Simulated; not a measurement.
## AlNH₄OF: molecular dynamics (part 1 of 3)

System: AlNH₄OF, multiplicity 2.
Method: UKS r2SCANh-D4/def2-SVP.

It belongs to a series of runs on one base structure; here: dynamics from the highest image of the converged band. Figures and captions count atoms from 1; the log counts them from 0 in places.

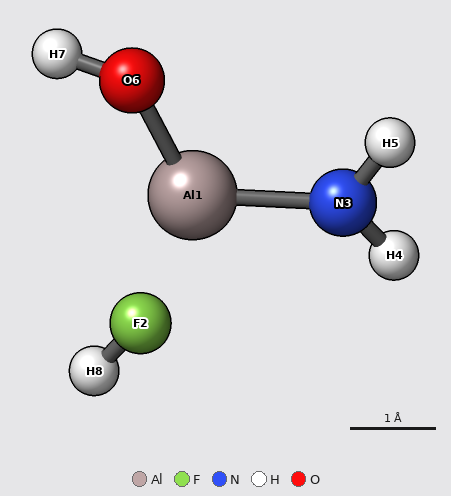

The input geometry (ball-and-stick view, seen at a tilt; atoms are numbered from 1 in the order of the input). Sticks mark near contacts.

**Input**
```yaml
crystal:
  periodic: [false, false, false]
  atoms:
    - { symbol: Al, position_ang: [0.10375, -0.669332, 0.076083] }
    - { symbol: F, position_ang: [-0.038992, 0.790684, 1.698841] }
    - { symbol: "N", position_ang: [1.637451, -0.204398, -0.698566] }
    - { symbol: H, position_ang: [2.56022, -0.529629, -0.442825] }
    - { symbol: H, position_ang: [1.67534, 0.288074, -1.584886] }
    - { symbol: O, position_ang: [-1.316106, -0.19076, -0.766569] }
    - { symbol: H, position_ang: [-2.177048, -0.581638, -0.61788] }
    - { symbol: H, position_ang: [-0.131216, 0.250299, 2.454304] }
magnetization:
  spin_polarized: true
  initial_magnetization: 1
basis:
  gaussian: { orbitals: def2-SVP }
hamiltonian:
  xc: r2scanh
  dispersion: d4
md:
  timestep: 0.5
  n_steps: 200
  ensemble: nve
  temperature: 100.0
  initial_velocities: maxwell_boltzmann
  seed: 3286
```

Machine: 4 threads of Intel Xeon (Granite Rapids), 64 GiB of memory available, shared host.

Command:
```bash
dft run input.yaml --threads 4 --pin off --max-ram 5120MiB --backend cpu --events-out ev --progress --plain --runs-dir out
```

**Output**
```
Engine: dft, x86_64-unknown-linux-gnu
Functional definition: r2SCANh
  parameter a = 0.1
  parameter k0 = 0.174
  parameter k1 = 0.065
  parameter a1 = 4.9479
  exchange = (1 - a)*r2scan_x(k0 = k0, k1 = k1, a1 = a1) + a*exact_x
  correlation = r2scan_c
821 factors; integrals over basis functions are off by at most 2.9e-4 eV
mean field evaluation 1: about -12893.6567 eV, gradient 5.7e1 eV
mean field evaluation 2: about -12843.4984 eV, gradient 1.1e2 eV
mean field evaluation 4: about -12905.8070 eV, gradient 8.6e0 eV
mean field evaluation 8: about -12906.0441 eV, gradient 2.5e-1 eV
mean field evaluation 16: about -12906.0444 eV, gradient 9.5e-5 eV
mean field -12906.04436743 eV, -474.2883824718 hartree, gradient 1.2e-5 eV, S^2 0.751770; 0 other end points of the search recorded, 0 dependent functions left out
the calculation of the forces begins
reference -12906.04438169 eV, -474.2883829961 hartree; 21, 20 occupied and 59, 60 virtual orbitals, 821 factors
md step     0: t =     0.00 fs  T =   100.0 K  F+E_penalty+E_count = -12906.07468917 eV  E_kin = 0.077556 eV  conserved = -12905.99713317 eV  (31 SCF iters)
these checks for a lower state are left out or cut short: starts, cluster_reference, orbital_swaps, neighbouring_geometries, increment
821 factors; integrals over basis functions are off by at most 2.8e-4 eV
mean field -12906.03865603 eV, -474.2881725819 hartree, gradient 5.3e-5 eV, S^2 0.751761; 0 other end points of the search recorded, 0 dependent functions left out
the calculation of the forces begins
reference -12906.03867030 eV, -474.2881731062 hartree; 21, 20 occupied and 59, 60 virtual orbitals, 821 factors
md step     1: t =     0.50 fs  T =    92.8 K  F+E_penalty+E_count = -12906.06899265 eV  E_kin = 0.072005 eV  conserved = -12905.99698792 eV  (30 SCF iters)
[... from here on the SCF iterations and repeated set-up lines of each step are left out, up to the last step ...]
md step     2: t =     1.00 fs  T =    74.9 K  F+E_penalty+E_count = -12906.05456338 eV  E_kin = 0.058066 eV  conserved = -12905.99649714 eV  (30 SCF iters)
md step     3: t =     1.50 fs  T =    55.7 K  F+E_penalty+E_count = -12906.03909535 eV  E_kin = 0.043167 eV  conserved = -12905.99592793 eV  (30 SCF iters)
md step     4: t =     2.00 fs  T =    46.0 K  F+E_penalty+E_count = -12906.03131900 eV  E_kin = 0.035666 eV  conserved = -12905.99565273 eV  (27 SCF iters)
md step     5: t =     2.50 fs  T =    51.0 K  F+E_penalty+E_count = -12906.03542137 eV  E_kin = 0.039560 eV  conserved = -12905.99586153 eV  (27 SCF iters)
md step     6: t =     3.00 fs  T =    66.8 K  F+E_penalty+E_count = -12906.04823960 eV  E_kin = 0.051842 eV  conserved = -12905.99639744 eV  (30 SCF iters)
md step     7: t =     3.50 fs  T =    83.4 K  F+E_penalty+E_count = -12906.06156766 eV  E_kin = 0.064668 eV  conserved = -12905.99689981 eV  (30 SCF iters)
md step     8: t =     4.00 fs  T =    90.9 K  F+E_penalty+E_count = -12906.06755029 eV  E_kin = 0.070463 eV  conserved = -12905.99708772 eV  (30 SCF iters)
md step     9: t =     4.50 fs  T =    85.3 K  F+E_penalty+E_count = -12906.06303188 eV  E_kin = 0.066120 eV  conserved = -12905.99691168 eV  (30 SCF iters)
md step    10: t =     5.00 fs  T =    69.6 K  F+E_penalty+E_count = -12906.05048735 eV  E_kin = 0.053977 eV  conserved = -12905.99651033 eV  (30 SCF iters)
md step    11: t =     5.50 fs  T =    51.5 K  F+E_penalty+E_count = -12906.03600800 eV  E_kin = 0.039920 eV  conserved = -12905.99608806 eV  (29 SCF iters)
md step    12: t =     6.00 fs  T =    39.1 K  F+E_penalty+E_count = -12906.02613605 eV  E_kin = 0.030317 eV  conserved = -12905.99581858 eV  (27 SCF iters)
md step    13: t =     6.50 fs  T =    37.8 K  F+E_penalty+E_count = -12906.02508516 eV  E_kin = 0.029285 eV  conserved = -12905.99579972 eV  (27 SCF iters)
md step    14: t =     7.00 fs  T =    47.8 K  F+E_penalty+E_count = -12906.03314848 eV  E_kin = 0.037110 eV  conserved = -12905.99603878 eV  (28 SCF iters)
md step    15: t =     7.50 fs  T =    64.6 K  F+E_penalty+E_count = -12906.04658787 eV  E_kin = 0.050139 eV  conserved = -12905.99644906 eV  (30 SCF iters)
md step    16: t =     8.00 fs  T =    80.2 K  F+E_penalty+E_count = -12906.05905683 eV  E_kin = 0.062197 eV  conserved = -12905.99685934 eV  (30 SCF iters)
md step    17: t =     8.50 fs  T =    86.7 K  F+E_penalty+E_count = -12906.06433730 eV  E_kin = 0.067277 eV  conserved = -12905.99706056 eV  (30 SCF iters)
md step    18: t =     9.00 fs  T =    80.8 K  F+E_penalty+E_count = -12906.05956587 eV  E_kin = 0.062655 eV  conserved = -12905.99691059 eV  (30 SCF iters)
md step    19: t =     9.50 fs  T =    65.5 K  F+E_penalty+E_count = -12906.04729427 eV  E_kin = 0.050834 eV  conserved = -12905.99646074 eV  (30 SCF iters)
md step    20: t =    10.00 fs  T =    49.7 K  F+E_penalty+E_count = -12906.03455480 eV  E_kin = 0.038573 eV  conserved = -12905.99598165 eV  (30 SCF iters)
md step    21: t =    10.50 fs  T =    42.4 K  F+E_penalty+E_count = -12906.02870870 eV  E_kin = 0.032917 eV  conserved = -12905.99579157 eV  (30 SCF iters)
md step    22: t =    11.00 fs  T =    47.3 K  F+E_penalty+E_count = -12906.03268613 eV  E_kin = 0.036683 eV  conserved = -12905.99600268 eV  (27 SCF iters)
md step    23: t =    11.50 fs  T =    60.4 K  F+E_penalty+E_count = -12906.04329377 eV  E_kin = 0.046851 eV  conserved = -12905.99644320 eV  (30 SCF iters)
md step    24: t =    12.00 fs  T =    73.4 K  F+E_penalty+E_count = -12906.05373114 eV  E_kin = 0.056907 eV  conserved = -12905.99682417 eV  (30 SCF iters)
md step    25: t =    12.50 fs  T =    78.7 K  F+E_penalty+E_count = -12906.05795881 eV  E_kin = 0.061009 eV  conserved = -12905.99694994 eV  (30 SCF iters)
md step    26: t =    13.00 fs  T =    73.5 K  F+E_penalty+E_count = -12906.05378722 eV  E_kin = 0.056989 eV  conserved = -12905.99679869 eV  (31 SCF iters)
md step    27: t =    13.50 fs  T =    60.4 K  F+E_penalty+E_count = -12906.04334836 eV  E_kin = 0.046870 eV  conserved = -12905.99647856 eV  (31 SCF iters)
md step    28: t =    14.00 fs  T =    45.6 K  F+E_penalty+E_count = -12906.03149377 eV  E_kin = 0.035348 eV  conserved = -12905.99614602 eV  (31 SCF iters)
md step    29: t =    14.50 fs  T =    35.3 K  F+E_penalty+E_count = -12906.02335267 eV  E_kin = 0.027413 eV  conserved = -12905.99593975 eV  (27 SCF iters)
md step    30: t =    15.00 fs  T =    33.8 K  F+E_penalty+E_count = -12906.02212192 eV  E_kin = 0.026181 eV  conserved = -12905.99594086 eV  (26 SCF iters)
md step    31: t =    15.50 fs  T =    40.8 K  F+E_penalty+E_count = -12906.02777244 eV  E_kin = 0.031622 eV  conserved = -12905.99615079 eV  (27 SCF iters)
md step    32: t =    16.00 fs  T =    52.3 K  F+E_penalty+E_count = -12906.03705084 eV  E_kin = 0.040568 eV  conserved = -12905.99648234 eV  (30 SCF iters)
md step    33: t =    16.50 fs  T =    62.0 K  F+E_penalty+E_count = -12906.04489577 eV  E_kin = 0.048121 eV  conserved = -12905.99677492 eV  (30 SCF iters)
md step    34: t =    17.00 fs  T =    64.6 K  F+E_penalty+E_count = -12906.04695914 eV  E_kin = 0.050102 eV  conserved = -12905.99685740 eV  (30 SCF iters)
md step    35: t =    17.50 fs  T =    58.7 K  F+E_penalty+E_count = -12906.04218792 eV  E_kin = 0.045528 eV  conserved = -12905.99665971 eV  (29 SCF iters)
md step    36: t =    18.00 fs  T =    48.3 K  F+E_penalty+E_count = -12906.03377431 eV  E_kin = 0.037473 eV  conserved = -12905.99630118 eV  (30 SCF iters)
md step    37: t =    18.50 fs  T =    40.3 K  F+E_penalty+E_count = -12906.02726629 eV  E_kin = 0.031231 eV  conserved = -12905.99603484 eV  (27 SCF iters)
md step    38: t =    19.00 fs  T =    39.6 K  F+E_penalty+E_count = -12906.02677447 eV  E_kin = 0.030732 eV  conserved = -12905.99604227 eV  (27 SCF iters)
md step    39: t =    19.50 fs  T =    46.4 K  F+E_penalty+E_count = -12906.03226102 eV  E_kin = 0.035979 eV  conserved = -12905.99628247 eV  (26 SCF iters)
md step    40: t =    20.00 fs  T =    56.1 K  F+E_penalty+E_count = -12906.04008042 eV  E_kin = 0.043519 eV  conserved = -12905.99656190 eV  (33 SCF iters)
md step    41: t =    20.50 fs  T =    63.3 K  F+E_penalty+E_count = -12906.04582886 eV  E_kin = 0.049112 eV  conserved = -12905.99671707 eV  (33 SCF iters)
md step    42: t =    21.00 fs  T =    64.7 K  F+E_penalty+E_count = -12906.04689594 eV  E_kin = 0.050194 eV  conserved = -12905.99670238 eV  (30 SCF iters)
md step    43: t =    21.50 fs  T =    60.3 K  F+E_penalty+E_count = -12906.04330659 eV  E_kin = 0.046748 eV  conserved = -12905.99655903 eV  (34 SCF iters)
md step    44: t =    22.00 fs  T =    52.6 K  F+E_penalty+E_count = -12906.03716818 eV  E_kin = 0.040807 eV  conserved = -12905.99636083 eV  (34 SCF iters)
md step    45: t =    22.50 fs  T =    45.5 K  F+E_penalty+E_count = -12906.03150976 eV  E_kin = 0.035322 eV  conserved = -12905.99618793 eV  (34 SCF iters)
md step    46: t =    23.00 fs  T =    42.4 K  F+E_penalty+E_count = -12906.02898217 eV  E_kin = 0.032869 eV  conserved = -12905.99611289 eV  (26 SCF iters)
md step    47: t =    23.50 fs  T =    44.5 K  F+E_penalty+E_count = -12906.03070262 eV  E_kin = 0.034524 eV  conserved = -12905.99617848 eV  (27 SCF iters)
md step    48: t =    24.00 fs  T =    50.6 K  F+E_penalty+E_count = -12906.03561347 eV  E_kin = 0.039244 eV  conserved = -12905.99636955 eV  (33 SCF iters)
md step    49: t =    24.50 fs  T =    57.0 K  F+E_penalty+E_count = -12906.04077635 eV  E_kin = 0.044179 eV  conserved = -12905.99659767 eV  (33 SCF iters)
md step    50: t =    25.00 fs  T =    59.4 K  F+E_penalty+E_count = -12906.04279058 eV  E_kin = 0.046066 eV  conserved = -12905.99672429 eV  (33 SCF iters)
md step    51: t =    25.50 fs  T =    55.8 K  F+E_penalty+E_count = -12906.03990857 eV  E_kin = 0.043268 eV  conserved = -12905.99664056 eV  (33 SCF iters)
md step    52: t =    26.00 fs  T =    48.0 K  F+E_penalty+E_count = -12906.03359833 eV  E_kin = 0.037225 eV  conserved = -12905.99637290 eV  (33 SCF iters)
md step    53: t =    26.50 fs  T =    41.2 K  F+E_penalty+E_count = -12906.02802768 eV  E_kin = 0.031917 eV  conserved = -12905.99611050 eV  (33 SCF iters)
md step    54: t =    27.00 fs  T =    40.1 K  F+E_penalty+E_count = -12906.02719711 eV  E_kin = 0.031130 eV  conserved = -12905.99606733 eV  (27 SCF iters)
md step    55: t =    27.50 fs  T =    45.8 K  F+E_penalty+E_count = -12906.03179868 eV  E_kin = 0.035520 eV  conserved = -12905.99627882 eV  (27 SCF iters)
md step    56: t =    28.00 fs  T =    54.3 K  F+E_penalty+E_count = -12906.03868926 eV  E_kin = 0.042122 eV  conserved = -12905.99656751 eV  (33 SCF iters)
md step    57: t =    28.50 fs  T =    60.3 K  F+E_penalty+E_count = -12906.04346506 eV  E_kin = 0.046744 eV  conserved = -12905.99672125 eV  (30 SCF iters)
md step    58: t =    29.00 fs  T =    60.5 K  F+E_penalty+E_count = -12906.04362582 eV  E_kin = 0.046957 eV  conserved = -12905.99666894 eV  (31 SCF iters)
md step    59: t =    29.50 fs  T =    55.8 K  F+E_penalty+E_count = -12906.03975987 eV  E_kin = 0.043273 eV  conserved = -12905.99648719 eV  (33 SCF iters)
md step    60: t =    30.00 fs  T =    49.3 K  F+E_penalty+E_count = -12906.03452034 eV  E_kin = 0.038226 eV  conserved = -12905.99629470 eV  (33 SCF iters)
md step    61: t =    30.50 fs  T =    44.7 K  F+E_penalty+E_count = -12906.03084689 eV  E_kin = 0.034676 eV  conserved = -12905.99617054 eV  (30 SCF iters)
md step    62: t =    31.00 fs  T =    44.5 K  F+E_penalty+E_count = -12906.03067812 eV  E_kin = 0.034533 eV  conserved = -12905.99614467 eV  (27 SCF iters)
md step    63: t =    31.50 fs  T =    49.2 K  F+E_penalty+E_count = -12906.03439894 eV  E_kin = 0.038177 eV  conserved = -12905.99622151 eV  (27 SCF iters)
md step    64: t =    32.00 fs  T =    57.2 K  F+E_penalty+E_count = -12906.04074852 eV  E_kin = 0.044361 eV  conserved = -12905.99638743 eV  (33 SCF iters)
md step    65: t =    32.50 fs  T =    65.1 K  F+E_penalty+E_count = -12906.04708937 eV  E_kin = 0.050496 eV  conserved = -12905.99659368 eV  (33 SCF iters)
md step    66: t =    33.00 fs  T =    69.0 K  F+E_penalty+E_count = -12906.05025156 eV  E_kin = 0.053508 eV  conserved = -12905.99674402 eV  (33 SCF iters)
md step    67: t =    33.50 fs  T =    66.2 K  F+E_penalty+E_count = -12906.04806210 eV  E_kin = 0.051336 eV  conserved = -12905.99672569 eV  (33 SCF iters)
md step    68: t =    34.00 fs  T =    57.4 K  F+E_penalty+E_count = -12906.04101694 eV  E_kin = 0.044521 eV  conserved = -12905.99649582 eV  (33 SCF iters)
md step    69: t =    34.50 fs  T =    47.2 K  F+E_penalty+E_count = -12906.03279649 eV  E_kin = 0.036631 eV  conserved = -12905.99616520 eV  (32 SCF iters)
md step    70: t =    35.00 fs  T =    41.9 K  F+E_penalty+E_count = -12906.02848136 eV  E_kin = 0.032516 eV  conserved = -12905.99596558 eV  (33 SCF iters)
md step    71: t =    35.50 fs  T =    45.1 K  F+E_penalty+E_count = -12906.03108020 eV  E_kin = 0.035014 eV  conserved = -12905.99606667 eV  (27 SCF iters)
md step    72: t =    36.00 fs  T =    55.0 K  F+E_penalty+E_count = -12906.03905724 eV  E_kin = 0.042649 eV  conserved = -12905.99640865 eV  (33 SCF iters)
md step    73: t =    36.50 fs  T =    65.1 K  F+E_penalty+E_count = -12906.04722426 eV  E_kin = 0.050476 eV  conserved = -12905.99674840 eV  (32 SCF iters)
md step    74: t =    37.00 fs  T =    69.0 K  F+E_penalty+E_count = -12906.05034236 eV  E_kin = 0.053476 eV  conserved = -12905.99686681 eV  (32 SCF iters)
md step    75: t =    37.50 fs  T =    64.1 K  F+E_penalty+E_count = -12906.04645010 eV  E_kin = 0.049732 eV  conserved = -12905.99671803 eV  (31 SCF iters)
md step    76: t =    38.00 fs  T =    53.2 K  F+E_penalty+E_count = -12906.03766411 eV  E_kin = 0.041247 eV  conserved = -12905.99641751 eV  (31 SCF iters)
md step    77: t =    38.50 fs  T =    41.8 K  F+E_penalty+E_count = -12906.02851571 eV  E_kin = 0.032382 eV  conserved = -12905.99613408 eV  (33 SCF iters)
md step    78: t =    39.00 fs  T =    35.3 K  F+E_penalty+E_count = -12906.02337752 eV  E_kin = 0.027387 eV  conserved = -12905.99599090 eV  (27 SCF iters)
md step    79: t =    39.50 fs  T =    36.7 K  F+E_penalty+E_count = -12906.02450579 eV  E_kin = 0.028479 eV  conserved = -12905.99602690 eV  (27 SCF iters)
md step    80: t =    40.00 fs  T =    45.3 K  F+E_penalty+E_count = -12906.03135534 eV  E_kin = 0.035143 eV  conserved = -12905.99621255 eV  (27 SCF iters)
md step    81: t =    40.50 fs  T =    57.4 K  F+E_penalty+E_count = -12906.04100371 eV  E_kin = 0.044525 eV  conserved = -12905.99647904 eV  (32 SCF iters)
md step    82: t =    41.00 fs  T =    67.7 K  F+E_penalty+E_count = -12906.04926830 eV  E_kin = 0.052537 eV  conserved = -12905.99673107 eV  (32 SCF iters)
md step    83: t =    41.50 fs  T =    71.5 K  F+E_penalty+E_count = -12906.05227600 eV  E_kin = 0.055422 eV  conserved = -12905.99685405 eV  (32 SCF iters)
md step    84: t =    42.00 fs  T =    66.4 K  F+E_penalty+E_count = -12906.04827670 eV  E_kin = 0.051524 eV  conserved = -12905.99675316 eV  (33 SCF iters)
md step    85: t =    42.50 fs  T =    54.9 K  F+E_penalty+E_count = -12906.03903056 eV  E_kin = 0.042596 eV  conserved = -12905.99643447 eV  (33 SCF iters)
md step    86: t =    43.00 fs  T =    43.2 K  F+E_penalty+E_count = -12906.02957002 eV  E_kin = 0.033508 eV  conserved = -12905.99606185 eV  (33 SCF iters)
md step    87: t =    43.50 fs  T =    38.3 K  F+E_penalty+E_count = -12906.02562110 eV  E_kin = 0.029738 eV  conserved = -12905.99588334 eV  (27 SCF iters)
md step    88: t =    44.00 fs  T =    43.6 K  F+E_penalty+E_count = -12906.02988486 eV  E_kin = 0.033848 eV  conserved = -12905.99603688 eV  (27 SCF iters)
```

Timing: the r2SCANh-D4/def2-SVP dynamics run behind this (8 atoms in its input) took 2.9 min (wall time) on 4 threads of Intel Xeon 6975P-C (Granite Rapids). The machine was shared with other jobs. The program was a development build.
